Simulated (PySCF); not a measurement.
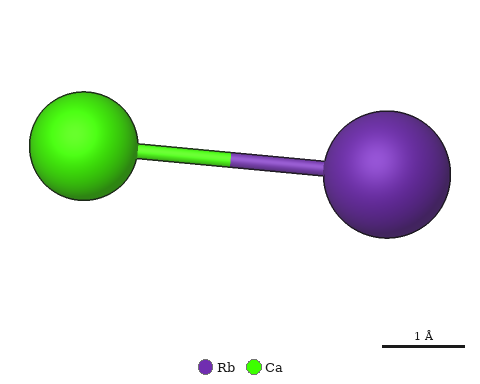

A diatomic species, drawn at its PBE/STO-3G (UKS) bond length. State: neutral, doublet. Singly occupied orbitals: σ↑. Program: PySCF 2.14.0; non-relativistic.

Give the equilibrium distance, the harmonic wavenumber and the dissociation energy to ground-configuration atoms with LC-wPBE/3-21G (UKS); MN15/3-21G (UKS); PBE/STO-3G (UKS); PBE0/STO-3G (UKS); SCS-MP2/STO-3G (UHF); revPBE/3-21G (UKS); wB97X/STO-3G (UKS).

The species is CaRb.

```tsv
level	r_e (Å)	ω_e (cm⁻¹)	D_e (eV)
LC-wPBE/3-21G (UKS)	4.577	57	0.17
MN15/3-21G (UKS)	4.670	45	0.18
PBE/STO-3G (UKS)	3.755	152	1.36
PBE0/STO-3G (UKS)	3.733	159	1.33
SCS-MP2/STO-3G (UHF)	3.741	170	1.00
revPBE/3-21G (UKS)	4.606	55	0.19
wB97X/STO-3G (UKS)	3.678	173	1.33
```
